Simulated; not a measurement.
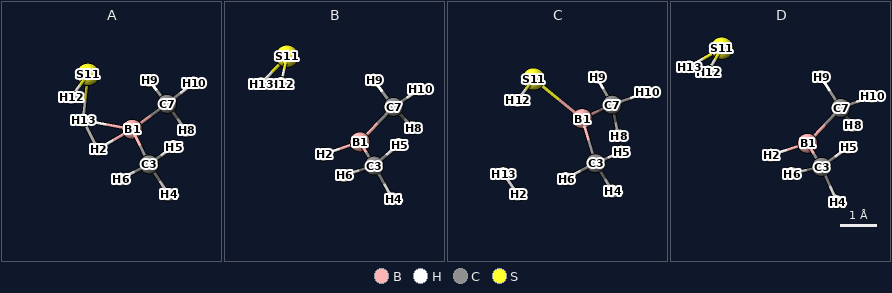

4 geometries from a converged minimum-energy path of C2H9BS, made up at the start of C₂H₇B and H$_{2}$S, shuffled. Style: ball-and-stick. Shown from a free direction.

Method: RHF/6-31G*. Settings: 5 movable images; climbing image; force threshold 0.05 eV/Å; iteration limit 60; starting path through a guess of the saddle point.

Question: Which frame is the transition state?

Answer: A. In order along the path, whose images run from 0 to 6: D (image 0, 0.0 kcal/mol), B (image 1, +0.4 kcal/mol), A (image 3, +39.8 kcal/mol), C (image 5, −10.8 kcal/mol). Breaking: B1–H2 (1.20 → 1.30 at the top → 4.35 Å), S11–H13 (1.33 → 1.63 at the top → 4.18 Å). Forming: B1–S11 (3.91 → 2.15 at the top → 1.82 Å), H2–H13 (3.60 → 1.04 at the top → 0.73 Å).

Limits of the set-up: the start holds two separate molecules, 3.6 Å apart at their closest, whose relative position is a soft coordinate and is computed without a dispersion correction; Hartree-Fock leaves out electron correlation.

The run took 2.6 min on 1 thread of Arm Neoverse V1, with other jobs on the host, peak memory 0.17 GiB.
